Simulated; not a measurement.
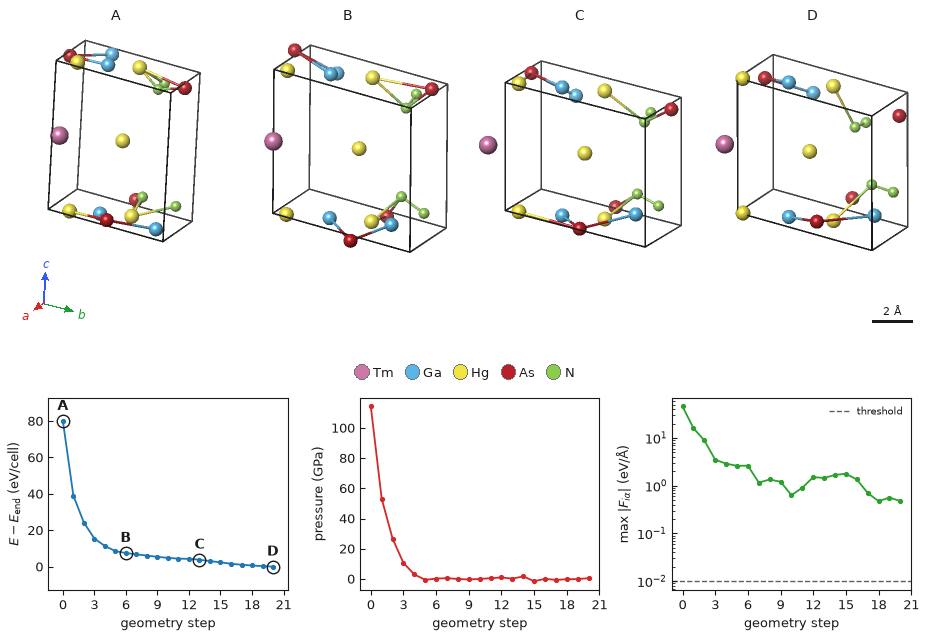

Frames of a relaxation of a crystal of TmGa3Hg3As2N4 (built on the drawn start type), marked on the history of the run. A ball-and-stick model of the cell of the calculation, seen slightly off an axis.

Theory: DFT PBE, scalar-relativistic, plane waves, PAW. Set-up: plane-wave cutoff 420 eV; k-point mesh 4 × 4 × 4; occupations gaussian; smearing width 0.05 eV; collinear spin; cell and atoms relaxed; force threshold 0.01 eV/Å; at most 60 steps.

What happens along the run?

Answer. The run was cut off at its time limit before the relaxation converged, so the last structure is only a point on the way. The energy falls by 79.988 eV per cell of the calculation in 20 geometry steps. Largest force component: 46 eV/Å at the start, 0.48 eV/Å at the end. Pressure: 114.19 GPa at the start and 0.45 GPa at the end. The largest moves relative to the cell, 1.60 Å, are those of N atoms. By element the largest moves are N 1.60 Å, Tm 1.29 Å, Ga 1.24 Å, Hg 1.21 Å, As 0.70 Å. The volume changes by +19.1 %, with a = b 6.038 → 7.056 Å (+16.9 %), c 7.458 → 6.784 Å (−9.0 %), α 102.9° → 106.6°, β 102.9° → 106.6°, γ 92.2° → 93.5°. Among the contacts that change: Ga–N 2.206 → 4.109 Å, N–Tm 4.210 → 2.546 Å, As–Hg 2.260 → 3.739 Å, N–Tm 3.773 → 2.423 Å. New near contacts form: As–Tm (4.27 → 3.02 Å), N–N (1.78 → 1.15 Å), N–Tm (4.21 → 2.55 Å). Near contacts open: As–Hg (2.26 → 3.74 Å), As–Hg (2.61 → 3.65 Å), As–N (1.60 → 2.94 Å), Ga–N (2.21 → 4.11 Å). Bond angles that change, for instance: As–Ga–As 130.7° → 174.1°, Ga–As–Ga 100.4° → 80.8°. The space group stays C2 (No. 5). From step 0 to 6: Ga and N atoms move most (0.86 Å), volume +33.4 %, energy −72.496 eV per cell of the calculation. From step 6 to 13: the Tm atom moves most (1.04 Å), volume −7.3 %, energy −3.670 eV per cell of the calculation. From step 13 to 20: N atoms move most (1.14 Å), volume −3.6 %, energy −3.823 eV per cell of the calculation.

Limits of the set-up: 4f states are treated without a Hubbard U.

Timing: the PBE cell relaxation behind this (13 atoms in its input) was stopped at its time limit after 54 min of wall time on 8 threads of Arm Neoverse N1, with a peak memory of 2.6 GiB. The command was `dft run input.yaml --threads 8 --pin off --max-ram 14336MiB --backend cpu --events-out ev --progress --plain --runs-dir out`. The host was shared, and the program was a development build.
